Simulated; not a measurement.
Ligand exchange: BH3 + C2H4I2 → BH2I + C2H5I

Species: BH3 (borane) `B`, singlet; C2H4I2 (1,2-diiodoethane) `ICCI`, singlet; BH2I `BI`, singlet; C2H5I (iodoethane) `CCI`, singlet. The partners trade H for I: B–H and C–I bonds give way to B–I and C–H.

Shapes, held fixed at every level: PBE0-D4/def2-TZVP. Flexible molecules stand in one conformer, not always the lowest. Programs: an electronic-structure code. The zero-point and thermal change to 298 K, harmonic and unscaled (PBE0-D4/def2-TZVP), is +6.7 kJ/mol.

```
                level                    kind  ΔH(298 K) (kJ/mol)  less CCSD(T)/def2-TZVPP core time (sum over the molecules)
     SPW92/def2-TZVPP                     LDA              -125.3                    -13.3                              7.9 s
  B3LYP-D4/def2-TZVPP           global hybrid              -108.1                     +3.9                               23 s
r2SCAN0-D4/def2-TZVPP           global hybrid              -119.1                     -7.1                               27 s
   wB97X-V/def2-TZVPP  range-separated hybrid              -112.4                     -0.4                               43 s
    B2PLYP/def2-TZVPP           double hybrid              -113.0                     -1.0                               32 s
       MP2/def2-TZVPP     perturbation theory              -109.8                     +2.2                                  –
     CCSD(T)/def2-SVP   coupled cluster or CI              -124.7                    -12.7                               21 s
   CCSD(T)/def2-TZVPP   coupled cluster or CI              -112.0                      0.0                            4.3 min
```

The highest level, CCSD(T)/def2-TZVPP, gives ΔH(298 K) = -112.0 kJ/mol; the levels span -125.3 to -108.1. The column of differences is taken from that level and isn't an error. No measured value is set beside it here. For atoms past krypton def2 sets carry core potentials with scalar relativity. Correlated rows may include outer-core shells of I, which these sets cover unevenly. Core time is wall time times threads, on shared x86 and Arm servers, and rough.

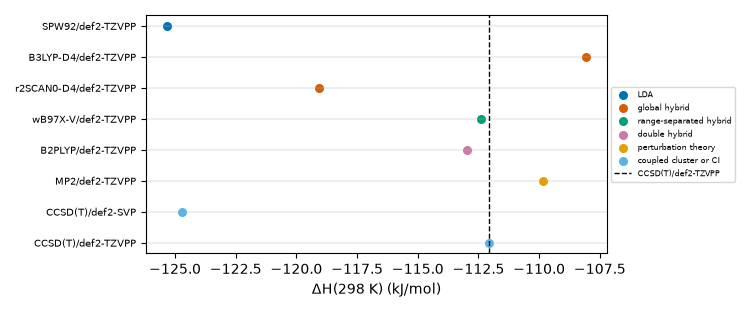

The values of the table, level by level.

Time and hardware: 32 timed runs behind this (inputs of 4 to 8 atoms) needed 0.3 to 51 s of wall time each (median 1.9 s), on 2 to 4 threads of various Arm Neoverse and Intel Xeon processors (where recorded). For example: CCSD(T)/def2-SVP single point (4 runs), 0.3 to 2.6 s each; B3LYP-D4/def2-TZVPP single point (4 runs), 0.55 to 2.8 s each; r2SCAN0-D4/def2-TZVPP single point (4 runs), 0.7 to 2.7 s each; wB97X-V/def2-TZVPP single point (4 runs), 1.3 to 4.4 s each; CCSD(T)/def2-TZVPP single point (4 runs), 0.85 to 41 s each; PBE0-D4/def2-TZVP vibrational analysis (4 runs), 3.5 to 51 s each. The times give a sense of scale, and aren't a controlled comparison. Some hosts were shared, and the program was a development build.
